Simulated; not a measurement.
# Atoms in InGa₃As₄

InGa₃As₄ in the cubic space group P4̄3m, a = 5.778 Å. This is the relaxed structure, by r²SCAN.

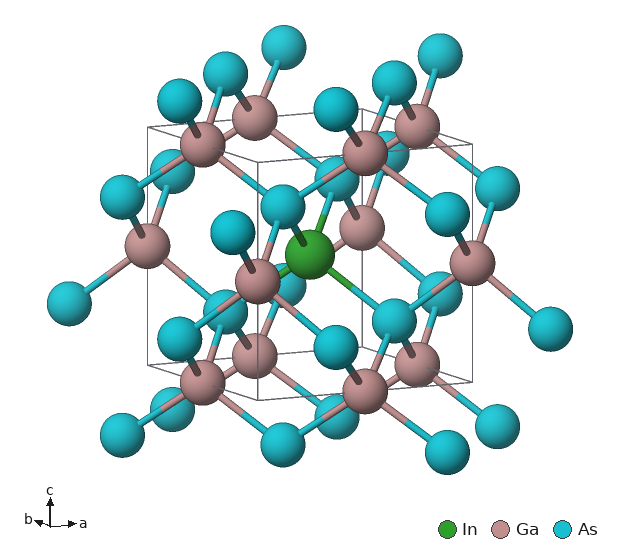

Thin lines mark the conventional cell. Atoms beyond the cell are drawn where they complete the neighbours of those inside.

## Questions

1. How many As atoms surround each In, and how are they arranged?
2. How many As atoms surround each Ga, and how are they arranged?
3. And seen from As: to which atoms is it bound?

## Answers

1. Four As, at the corners of a regular tetrahedron, 2.60 Å away.
2. Four As, at the corners of a tetrahedron, 2.47 Å away.
3. To three Ga and one In.

This arrangement was built for the calculation; it isn't taken from a measured crystal.

Run time: 82 s on 4 threads of AMD EPYC (Zen 3), shared host (cell relaxation, r2SCAN, InGa3As4, 8 atoms, k-mesh 6×6×6, cutoff 500 eV).
